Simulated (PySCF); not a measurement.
**NMR shielding calculation, with input and output: C6H6FN**

System: C6H6FN.
Method: GIAO PBE0/pcSseg-1 NMR shielding, non-relativistic, gas phase (PySCF 2.14.0).

The geometry comes from this level: GFN2-xTB, MD frame at 800 fs, 200 K. It belongs to a series of runs on one base structure; here: MD frame at 800 fs, 200 K. Figures and captions count atoms from 1; the log counts them from 0 in places.

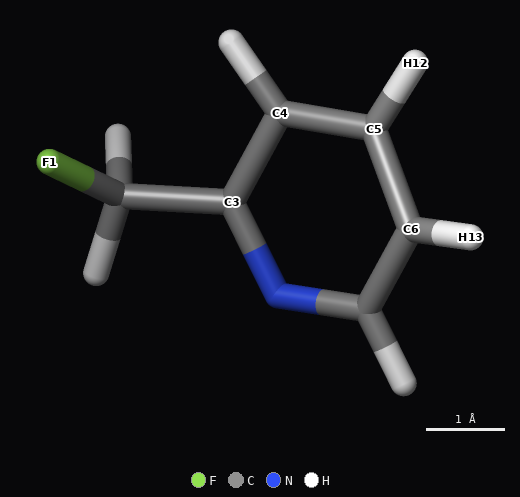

Figure 1. The structure as given in the input (stick view, seen at a tilt; atoms are numbered from 1 in the order of the input).

## Input file
```
{"job": {"kind": "nmr", "xc": "PBE0", "basis": "pcSseg-1", "pop": false}, "charge": 0, "multiplicity": 1}
F      2.738100     0.494000    -1.180200
C      2.588400    -0.224900    -0.006100
C      1.174300    -0.410400     0.489200
C      0.362400     0.731900     0.712100
C     -0.958100     0.482200     0.927600
C     -1.487900    -0.802400     0.745000
C     -0.584700    -1.876600     0.763700
N      0.739900    -1.675400     0.638300
H      3.103400    -1.238700    -0.059300
H      3.104800     0.376700     0.768000
H      0.872900     1.695900     0.547300
H     -1.606000     1.311000     1.144800
H     -2.541500    -0.875100     0.623200
H     -0.913700    -2.886300     0.901600
```

The first line tells a small driver script what to run in PySCF; the rest is the geometry in Å.

Machine: 1 CPU thread, shared host.

Launched with:
```bash
OMP_NUM_THREADS=1 python <driver script> task.json out
```

## Log
```
coarse grid: 12384 points
cycle   1  E = -386.2339417355  dE =  1.234e+00  |g| = 5.002e-01  |ddm| = 3.527e+00
cycle   2  E = -386.2021564693  dE =  3.179e-02  |g| = 6.936e-01  |ddm| = 9.958e-01
cycle   3  E = -386.2814877603  dE = -7.933e-02  |g| = 6.688e-02  |ddm| = 5.610e-01
cycle   4  E = -386.2821978882  dE = -7.101e-04  |g| = 3.631e-02  |ddm| = 9.347e-02
cycle   5  E = -386.2825081964  dE = -3.103e-04  |g| = 1.225e-02  |ddm| = 4.398e-02
cycle   6  E = -386.2825444531  dE = -3.626e-05  |g| = 3.796e-03  |ddm| = 1.394e-02
cycle   7  E = -386.2825481360  dE = -3.683e-06  |g| = 5.894e-04  |ddm| = 3.758e-03
final grid: 122080 points
cycle   8  E = -386.3355532672  dE = -3.785e-05  |g| = 7.158e-03  |ddm| = 3.290e-02
cycle   9  E = -386.3355503454  dE =  2.922e-06  |g| = 8.603e-03  |ddm| = 1.473e-02
cycle  10  E = -386.3355655597  dE = -1.521e-05  |g| = 1.242e-03  |ddm| = 7.592e-03
cycle  11  E = -386.3355658226  dE = -2.630e-07  |g| = 3.133e-04  |ddm| = 1.229e-03
cycle  12  E = -386.3355658385  dE = -1.589e-08  |g| = 1.679e-04  |ddm| = 4.158e-04
cycle  13  E = -386.3355658452  dE = -6.653e-09  |g| = 2.656e-05  |ddm| = 1.799e-04
cycle  14  E = -386.3355658453  dE = -1.571e-10  |g| = 6.091e-06  |ddm| = 2.686e-05
```

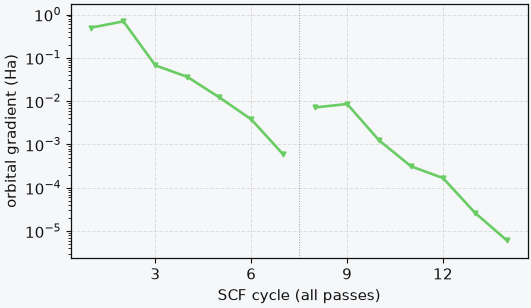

Figure 2. Convergence of the self-consistent field: orbital gradient against the SCF cycle. The dotted line marks the change from a coarse to the final integration grid. The first 7 cycles use a coarse grid, the final grid takes over at cycle 8, and the field converges after 14 cycles in all.

```
converged SCF energy = -386.3355658453

GIAO shielding tensors (ppm)
atom      isotropic    diamagn.    paramagn.     s11        s22        s33       span
  0 F      404.762     473.987     -69.225    349.674    396.817    467.796    118.122
  1 C       93.790     235.145    -141.355     66.658     81.532    133.181     66.524
  2 C       15.669     259.637    -243.968    -92.904     -2.855    142.764    235.668
  3 C       54.012     257.084    -203.072    -58.387     47.113    173.310    231.698
  4 C       46.027     254.406    -208.378    -65.263     18.236    185.108    250.371
  5 C       57.360     256.903    -199.543    -56.856     44.714    184.221    241.077
  6 C       30.879     250.948    -220.068    -78.653     20.017    151.274    229.927
  7 N      -97.689     330.811    -428.499   -396.450   -172.951    276.335    672.785
  8 H       25.312      25.276       0.036     21.357     25.525     29.054      7.697
  9 H       25.366      26.200      -0.835     23.144     25.611     27.342      4.199
 10 H       23.082      32.021      -8.939     19.236     22.304     27.708      8.472
 11 H       23.888      31.639      -7.750     20.553     24.010     27.103      6.550
 12 H       24.328      31.444      -7.117     22.053     23.366     27.564      5.511
 13 H       22.713      29.659      -6.946     19.124     22.564     26.450      7.326
```

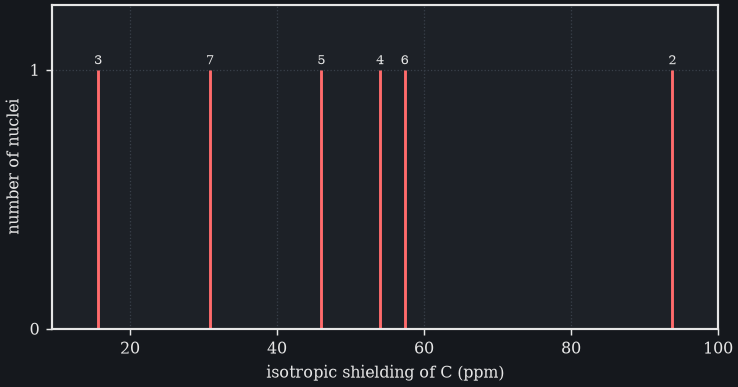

Figure 3. Isotropic shieldings of the carbon nuclei in this fixed geometry, labelled by atom number; shielding grows to the right, so chemical shift grows to the left. The least shielded is C3 (15.7 ppm), the most shielded C2 (93.8 ppm).

## Summary

- outcome: converged
- total energy: −386.335566 hartree
- HOMO: −7.42 eV
- LUMO: −1.21 eV
- dipole moment: 2.53 D
- isotropic shielding, F: 404.8 ppm
- isotropic shielding, C: 15.7 to 93.8 ppm
- isotropic shielding, N: −97.7 ppm
- isotropic shielding, H: 22.7 to 25.4 ppm
- wall time: 29 s
- peak memory: 0.76 GiB

Hardware used: one thread of Arm Neoverse N1. The machine was shared with other jobs.
